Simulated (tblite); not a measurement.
Geometry relaxation, with input and output: C4H5ClOSi (part 1 of 3)

System: C4H5ClOSi.
Method: GFN2-xTB geometry optimisation, gas phase (tblite 0.8.0).

It belongs to a series of runs on one base structure; here: H on C replaced by CHO.

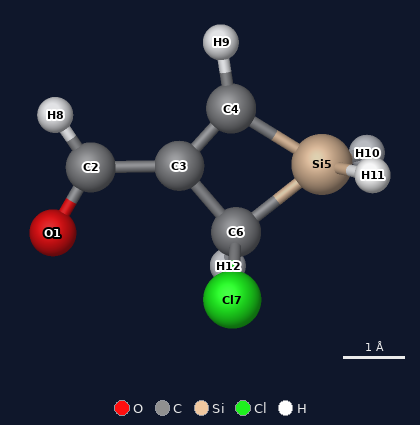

*The input geometry (ball-and-stick view, seen at a tilt; atoms are numbered from 1 in the order of the input).*

Bond lengths as drawn: C–C 1.29 to 1.48 Å, C–Cl 1.79 Å, C–H 1.07 to 1.13 Å, C–O 1.26 Å, C–Si 1.79 to 1.82 Å and H–Si 1.47 Å.

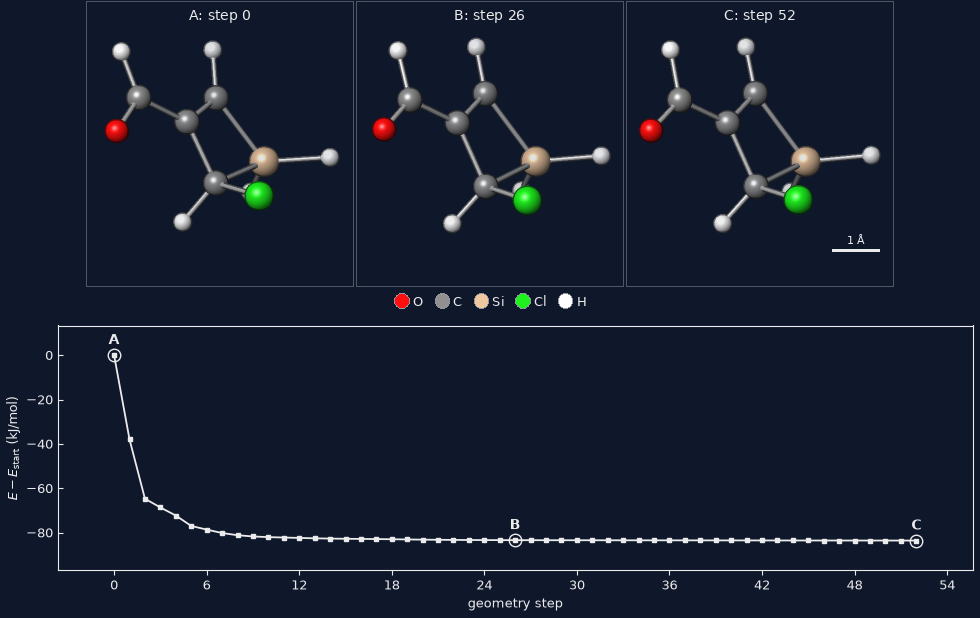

*Frames of the relaxation (ball-and-stick view, seen at a tilt) above the curves, on which the letters mark them (steps are counted from 0).*

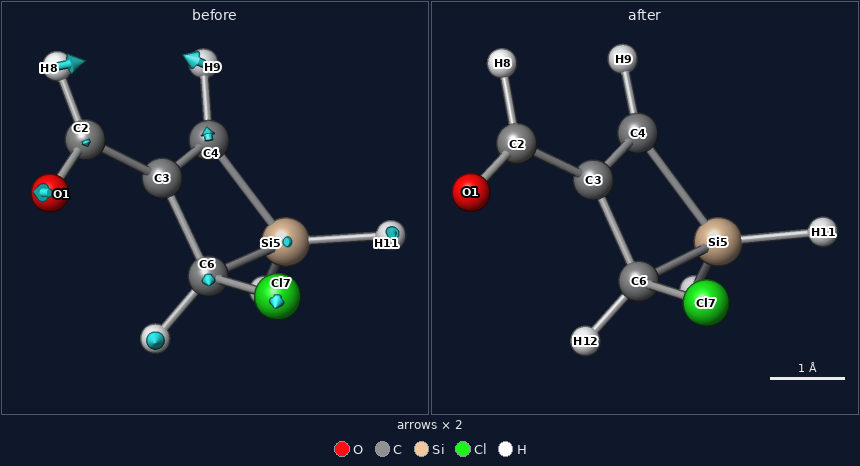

*Before (left) and after (right) the relaxation, at one scale (ball-and-stick view, seen at a tilt). The teal arrows give the displacements, magnified 2 times.*

Over 52 geometry steps the energy falls by 83.6 kJ/mol. The largest force component goes from 7 to 0.008 eV/Å. The largest move after the best rigid fit is that of H8, 0.21 Å. Largest moves by element: H 0.21 Å, O 0.18 Å, Cl 0.11 Å, C 0.10 Å, Si 0.06 Å. Distances before and after: Si5–C6 1.822 → 1.944 Å, C4–Si5 1.786 → 1.898 Å, O1–C2 1.264 → 1.204 Å, C3–C4 1.290 → 1.348 Å. Among the angles that change: C3–C2–H8 123.1° → 113.1°, Si5–C4–H9 130.9° → 138.9°, C4–C3–C6 97.5° → 104.9°. (Atoms are counted from 1 in the order of the input.)

The input that produced these results follows, with the program's output.

### The input
```
{"job": {"kind": "relax", "xc": "GFN2-xTB", "basis": "xTB"}, "charge": 0, "multiplicity": 1}
O      2.592100     1.109900     0.522100
C      2.071800    -0.011400     0.259600
C      0.619500    -0.131000     0.022900
C     -0.144000    -1.130300    -0.263600
Si    -1.722400    -0.300500    -0.369400
C     -0.416800     0.911400     0.014100
Cl    -0.589200     1.615000     1.650600
H      2.735300    -0.847700     0.248900
H      0.126500    -2.220000    -0.377300
H     -2.337000    -0.202800    -1.705200
H     -2.679200    -0.515500     0.719200
H     -0.255400     1.722200    -0.748100
```

The first line tells a small driver script what to run in tblite; the rest is the geometry in Å.

Launched with:
```bash
OMP_NUM_THREADS=1 python <driver script> task.json out
```

### The program's output
```
step      E/eV     max force
  0    -580.67602    7.090
  1    -581.06947    5.106
  2    -581.34657    1.646
  3    -581.38752    1.534
  4    -581.42519    0.564
  5    -581.47387    0.517
  6    -581.49098    0.515
  7    -581.50692    0.309
  8    -581.51718    0.338
  9    -581.52311    0.245
 10    -581.52609    0.130
 11    -581.52806    0.126
 12    -581.52992    0.110
 13    -581.53171    0.145
 14    -581.53304    0.111
 15    -581.53392    0.102
 16    -581.53457    0.083
 17    -581.53523    0.070
 18    -581.53607    0.081
 19    -581.53704    0.089
 20    -581.53796    0.100
 21    -581.53868    0.088
 22    -581.53923    0.070
 23    -581.53965    0.054
 24    -581.53996    0.044
 25    -581.54019    0.047
 26    -581.54036    0.044
 27    -581.54048    0.028
 28    -581.54059    0.027
 29    -581.54067    0.024
 30    -581.54074    0.026
 31    -581.54081    0.023
 32    -581.54090    0.026
 33    -581.54100    0.030
 34    -581.54108    0.022
 35    -581.54113    0.022
 36    -581.54118    0.021
 37    -581.54124    0.019
 38    -581.54131    0.027
 39    -581.54140    0.027
 40    -581.54148    0.026
 41    -581.54155    0.024
 42    -581.54161    0.026
 43    -581.54170    0.027
 44    -581.54180    0.031
 45    -581.54190    0.026
 46    -581.54198    0.021
 47    -581.54203    0.015
 48    -581.54206    0.016
 49    -581.54210    0.016
 50    -581.54214    0.021
 51    -581.54218    0.018
 52    -581.54220    0.008
```

### Trajectory as extended XYZ (Å, eV, eV/Å), 53 frames, from step=0 to step=52
```
12
Properties=species:S:1:pos:R:3:forces:R:3 step=0 energy=-580.67602
O     2.5921    1.1099    0.5221   -1.4470  -2.9680  -0.7980
C     2.0718   -0.0114    0.2596    0.4900   4.3980   0.9670
C     0.6195   -0.1310    0.0229    2.6380   1.6090   0.4280
C    -0.1440   -1.1303   -0.2636    0.8440  -6.9850  -0.8740
Si   -1.7224   -0.3005   -0.3694   -4.2950  -0.3500  -0.6550
C    -0.4168    0.9114    0.0141    1.2180   4.1700  -0.0040
Cl   -0.5892    1.6150    1.6506    0.0470   0.3660  -0.0110
H     2.7353   -0.8477    0.2489    0.0520  -1.0570  -0.1800
H     0.1265   -2.2200   -0.3773    0.0950   1.1080   0.1060
H    -2.3370   -0.2028   -1.7052    0.1170  -0.0250   0.2110
H    -2.6792   -0.5155    0.7192    0.1110  -0.0020  -0.1520
H    -0.2554    1.7222   -0.7481    0.1290  -0.2630   0.9620
12
Properties=species:S:1:pos:R:3:forces:R:3 step=1 energy=-581.06947
O     2.5715    1.0675    0.5107    2.1410   4.5330   0.9700
C     2.0788    0.0514    0.2735   -1.3390  -3.8720  -0.6660
C     0.6572   -0.1080    0.0290   -2.4550  -2.5980  -1.0720
C    -0.1320   -1.2301   -0.2760    0.7060   3.8160   0.7800
Si   -1.7838   -0.3055   -0.3787    0.7380  -0.2290  -0.0020
C    -0.3994    0.9709    0.0141    0.0520  -0.3270   0.2690
Cl   -0.5886    1.6202    1.6505    0.0660   0.5160   0.1440
H     2.7360   -0.8628    0.2464   -0.6370  -0.2170  -0.1570
H     0.1279   -2.2042   -0.3758    1.0270  -2.4410  -0.2280
H    -2.3353   -0.2032   -1.7022   -0.2470   0.0140  -0.3800
H    -2.6776   -0.5155    0.7170   -0.3990  -0.0810   0.3410
H    -0.2535    1.7185   -0.7344    0.3480   0.8840   0.0010
12
Properties=species:S:1:pos:R:3:forces:R:3 step=2 energy=-581.34657
O     2.5885    1.1037    0.5182   -0.5960  -1.0080  -0.3100
C     2.0675    0.0232    0.2689    0.7490   1.4020   0.4280
C     0.6391   -0.1288    0.0201   -0.5660  -0.4200  -0.3700
C    -0.1245   -1.2061   -0.2703    0.0000   0.1360   0.0870
Si   -1.7834   -0.3080   -0.3797    0.4720  -0.0500   0.0340
C    -0.3972    0.9740    0.0165   -0.0570  -0.2980   0.1670
Cl   -0.5879    1.6253    1.6517    0.0950   0.4570   0.0980
H     2.7304   -0.8662    0.2447   -0.4990  -0.1850  -0.1130
H     0.1372   -2.2243   -0.3777    0.5650  -0.6900  -0.0430
H    -2.3373   -0.2031   -1.7053   -0.2080  -0.0070  -0.3180
H    -2.6810   -0.5162    0.7199   -0.3160  -0.0800   0.2510
H    -0.2503    1.7260   -0.7330    0.3600   0.7430   0.0880
12
Properties=species:S:1:pos:R:3:forces:R:3 step=3 energy=-581.38752
O     2.5836    1.0969    0.5155    0.0410   0.3520   0.0150
C     2.0756    0.0365    0.2737   -0.3150  -0.1700  -0.0320
C     0.6279   -0.1384    0.0135    0.5650   0.6020   0.0480
C    -0.1233   -1.1990   -0.2680   -0.2450  -1.4980  -0.2220
Si   -1.7763   -0.3091   -0.3793   -0.0510  -0.0490  -0.0020
C    -0.3978    0.9698    0.0191   -0.0260   0.1500  -0.0780
Cl   -0.5865    1.6323    1.6533    0.1120   0.3930   0.0570
H     2.7227   -0.8691    0.2429   -0.4440  -0.1400  -0.0850
H     0.1464   -2.2373   -0.3786    0.3650   0.0130   0.0280
H    -2.3405   -0.2032   -1.7102   -0.1250  -0.0190  -0.1480
H    -2.6858   -0.5174    0.7238   -0.1730  -0.0510   0.0860
H    -0.2449    1.7373   -0.7317    0.2950   0.4170   0.3330
12
Properties=species:S:1:pos:R:3:forces:R:3 step=4 energy=-581.42519
O     2.5828    1.1001    0.5148    0.0630   0.3130   0.0270
C     2.0747    0.0392    0.2754   -0.3680  -0.2100  -0.0950
C     0.6291   -0.1363    0.0105    0.1480   0.0130  -0.0430
C    -0.1252   -1.2139   -0.2695    0.1170  -0.5500  -0.0400
Si   -1.7742   -0.3104   -0.3793   -0.1420  -0.0930  -0.0120
C    -0.3981    0.9706    0.0195    0.0150   0.1920  -0.1520
Cl   -0.5844    1.6408    1.6548    0.1160   0.3330   0.0100
H     2.7133   -0.8726    0.2409   -0.3920  -0.0930  -0.0570
H     0.1558   -2.2442   -0.3788    0.3650  -0.1150   0.0130
H    -2.3436   -0.2035   -1.7144   -0.0770  -0.0260  -0.0400
H    -2.6904   -0.5186    0.7268   -0.0890  -0.0320  -0.0130
H    -0.2385    1.7482   -0.7267    0.2450   0.2680   0.4020
12
Properties=species:S:1:pos:R:3:forces:R:3 step=5 energy=-581.47387
O     2.5807    1.1083    0.5129   -0.0610  -0.0080  -0.0130
C     2.0674    0.0459    0.2776   -0.3040  -0.1950  -0.1860
C     0.6270   -0.1418    0.0013   -0.1770  -0.1660   0.0110
C    -0.1209   -1.2424   -0.2705    0.2080   0.4670   0.0800
Si   -1.7748   -0.3158   -0.3799   -0.0750  -0.1180  -0.0190
C    -0.3972    0.9775    0.0170    0.0220  -0.0810  -0.1020
Cl   -0.5777    1.6650    1.6576    0.1280   0.1590  -0.1270
H     2.6860   -0.8818    0.2357   -0.2640   0.0430   0.0100
H     0.1836   -2.2644   -0.3792    0.3020  -0.1190   0.0190
H    -2.3513   -0.2046   -1.7231    0.0030  -0.0470   0.1390
H    -2.7011   -0.5217    0.7319    0.0440  -0.0080  -0.1630
H    -0.2205    1.7752   -0.7074    0.1740   0.0730   0.3530
12
Properties=species:S:1:pos:R:3:forces:R:3 step=6 energy=-581.49098
O     2.5774    1.1101    0.5112   -0.1220  -0.1470  -0.0400
C     2.0599    0.0478    0.2761   -0.2010  -0.1340  -0.1760
C     0.6244   -0.1443   -0.0025   -0.2310  -0.1070   0.0480
C    -0.1172   -1.2517   -0.2705    0.1950   0.4730   0.0620
Si   -1.7755   -0.3203   -0.3805   -0.0250  -0.0980  -0.0240
C    -0.3967    0.9786    0.0147   -0.0020  -0.0920  -0.0440
Cl   -0.5722    1.6796    1.6568    0.1200   0.0610  -0.1710
H     2.6680   -0.8856    0.2333   -0.1750   0.0560   0.0300
H     0.2024   -2.2757   -0.3790    0.2030   0.0900   0.0420
H    -2.3552   -0.2060   -1.7253    0.0290  -0.0570   0.1840
H    -2.7059   -0.5234    0.7320    0.0810  -0.0060  -0.1960
H    -0.2084    1.7904   -0.6924    0.1300  -0.0400   0.2880
12
Properties=species:S:1:pos:R:3:forces:R:3 step=7 energy=-581.50692
O     2.5713    1.1084    0.5086   -0.1500  -0.2170  -0.0690
C     2.0492    0.0472    0.2714   -0.0680  -0.0200  -0.0990
C     0.6194   -0.1457   -0.0044   -0.1680   0.0270   0.0660
C    -0.1112   -1.2564   -0.2702    0.0570   0.2510   0.0050
Si   -1.7763   -0.3263   -0.3815    0.0660  -0.0620  -0.0240
C    -0.3966    0.9778    0.0119   -0.0570  -0.0480   0.0460
Cl   -0.5644    1.6947    1.6525    0.0920  -0.0240  -0.1530
H     2.6473   -0.8883    0.2316   -0.0690  -0.0040   0.0260
H     0.2240   -2.2824   -0.3777    0.1040   0.2850   0.0610
H    -2.3584   -0.2086   -1.7238    0.0300  -0.0620   0.1630
H    -2.7089   -0.5253    0.7282    0.0760  -0.0160  -0.1730
H    -0.1942    1.8041   -0.6725    0.0870  -0.1110   0.1500
12
Properties=species:S:1:pos:R:3:forces:R:3 step=8 energy=-581.51718
O     2.5649    1.1038    0.5058   -0.1050  -0.1460  -0.0740
C     2.0400    0.0449    0.2658    0.0180   0.0330  -0.0080
C     0.6142   -0.1444   -0.0036   -0.0690   0.1100   0.0520
C    -0.1071   -1.2552   -0.2703   -0.0790   0.0070  -0.0390
Si   -1.7754   -0.3312   -0.3826    0.1070  -0.0250  -0.0190
C    -0.3979    0.9762    0.0110   -0.0890   0.0230   0.1030
Cl   -0.5577    1.7033    1.6466    0.0550  -0.0490  -0.0680
H     2.6333   -0.8898    0.2312   -0.0070  -0.0850   0.0040
H     0.2392   -2.2797   -0.3755    0.0590   0.3280   0.0590
H    -2.3596   -0.2115   -1.7192    0.0110  -0.0590   0.0900
H    -2.7090   -0.5267    0.7219    0.0400  -0.0300  -0.1100
H    -0.1838    1.8097   -0.6571    0.0580  -0.1080   0.0110
12
Properties=species:S:1:pos:R:3:forces:R:3 step=9 energy=-581.52311
O     2.5599    1.0991    0.5031   -0.0260  -0.0280  -0.0620
C     2.0344    0.0422    0.2618    0.0410   0.0220   0.0510
C     0.6100   -0.1417   -0.0015    0.0040   0.1050   0.0260
C    -0.1062   -1.2515   -0.2709   -0.1270  -0.0990  -0.0460
Si   -1.7729   -0.3344   -0.3835    0.0730   0.0060  -0.0120
C    -0.4004    0.9753    0.0121   -0.0770   0.0720   0.1060
Cl   -0.5531    1.7060    1.6417    0.0210  -0.0280   0.0370
H     2.6265   -0.8917    0.2313    0.0040  -0.1280  -0.0170
H     0.2477   -2.2708   -0.3731    0.0620   0.2340   0.0400
H    -2.3596   -0.2143   -1.7141   -0.0130  -0.0510   0.0090
H    -2.7074   -0.5280    0.7156   -0.0010  -0.0430  -0.0460
H    -0.1776    1.8091   -0.6487    0.0390  -0.0620  -0.0850
12
Properties=species:S:1:pos:R:3:forces:R:3 step=10 energy=-581.52609
O     2.5575    1.0967    0.5009    0.0290   0.0360  -0.0480
C     2.0323    0.0403    0.2606    0.0260  -0.0120   0.0620
C     0.6075   -0.1393    0.0001    0.0200   0.0530   0.0130
C    -0.1077   -1.2487   -0.2716   -0.0840  -0.0580  -0.0240
Si   -1.7706   -0.3356   -0.3841    0.0020   0.0300  -0.0080
C    -0.4030    0.9759    0.0145   -0.0340   0.0780   0.0680
Cl   -0.5508    1.7059    1.6401    0.0010   0.0030   0.1030
H     2.6243   -0.8946    0.2313   -0.0150  -0.1120  -0.0230
H     0.2521   -2.2619   -0.3713    0.0810   0.1010   0.0160
H    -2.3595   -0.2166   -1.7111   -0.0250  -0.0440  -0.0380
H    -2.7062   -0.5293    0.7114   -0.0230  -0.0490  -0.0100
H    -0.1746    1.8065   -0.6470    0.0210  -0.0250  -0.1110
12
Properties=species:S:1:pos:R:3:forces:R:3 step=11 energy=-581.52806
O     2.5566    1.0957    0.4986    0.0580   0.0380  -0.0390
C     2.0316    0.0390    0.2610    0.0030  -0.0350   0.0450
C     0.6058   -0.1375    0.0013    0.0100   0.0080   0.0180
C    -0.1099   -1.2469   -0.2723   -0.0110   0.0240   0.0040
Si   -1.7692   -0.3357   -0.3847   -0.0570   0.0490  -0.0060
C    -0.4052    0.9778    0.0173    0.0110   0.0570   0.0210
Cl   -0.5493    1.7058    1.6411   -0.0070   0.0230   0.1240
H     2.6227   -0.8985    0.2309   -0.0360  -0.0660  -0.0170
H     0.2564   -2.2548   -0.3699    0.0880  -0.0030  -0.0030
H    -2.3599   -0.2188   -1.7100   -0.0280  -0.0380  -0.0580
H    -2.7059   -0.5310    0.7086   -0.0330  -0.0500   0.0070
H    -0.1725    1.8044   -0.6481    0.0020  -0.0080  -0.0950
12
Properties=species:S:1:pos:R:3:forces:R:3 step=12 energy=-581.52992
O     2.5567    1.0952    0.4954    0.0730   0.0020  -0.0310
C     2.0310    0.0376    0.2624   -0.0170  -0.0410   0.0130
C     0.6041   -0.1357    0.0026   -0.0050  -0.0170   0.0340
C    -0.1118   -1.2454   -0.2728    0.0580   0.0900   0.0260
Si   -1.7691   -0.3350   -0.3854   -0.0840   0.0630  -0.0040
C    -0.4069    0.9808    0.0203    0.0450   0.0220  -0.0200
Cl   -0.5479    1.7069    1.6446   -0.0100   0.0310   0.1050
H     2.6196   -0.9036    0.2300   -0.0520  -0.0080  -0.0020
H     0.2630   -2.2487   -0.3686    0.0740  -0.0630  -0.0180
H    -2.3611   -0.2218   -1.7103   -0.0250  -0.0310  -0.0620
H    -2.7065   -0.5338    0.7062   -0.0370  -0.0480   0.0160
H    -0.1699    1.8028   -0.6504   -0.0200   0.0000  -0.0570
12
Properties=species:S:1:pos:R:3:forces:R:3 step=13 energy=-581.53171
O     2.5578    1.0942    0.4914    0.0790  -0.0490  -0.0240
C     2.0300    0.0361    0.2641   -0.0250  -0.0250  -0.0190
C     0.6024   -0.1338    0.0045   -0.0140  -0.0180   0.0520
C    -0.1128   -1.2435   -0.2731    0.0930   0.1050   0.0360
Si   -1.7705   -0.3332   -0.3862   -0.0670   0.0610  -0.0010
C    -0.4078    0.9844    0.0231    0.0520  -0.0130  -0.0370
Cl   -0.5463    1.7092    1.6499   -0.0080   0.0260   0.0490
H     2.6146   -0.9093    0.2290   -0.0550   0.0420   0.0150
H     0.2720   -2.2436   -0.3676    0.0370  -0.0660  -0.0270
H    -2.3630   -0.2255   -1.7119   -0.0180  -0.0240  -0.0520
H    -2.7082   -0.5377    0.7041   -0.0350  -0.0430   0.0170
H    -0.1671    1.8020   -0.6533   -0.0400   0.0030  -0.0090
```

The GFN2-xTB geometry optimisation behind this (12 atoms in its input) took 0.27 s on one thread of Arm Neoverse V2, with a peak memory of 0.18 GiB. The host was shared with other jobs, which can slow a run.
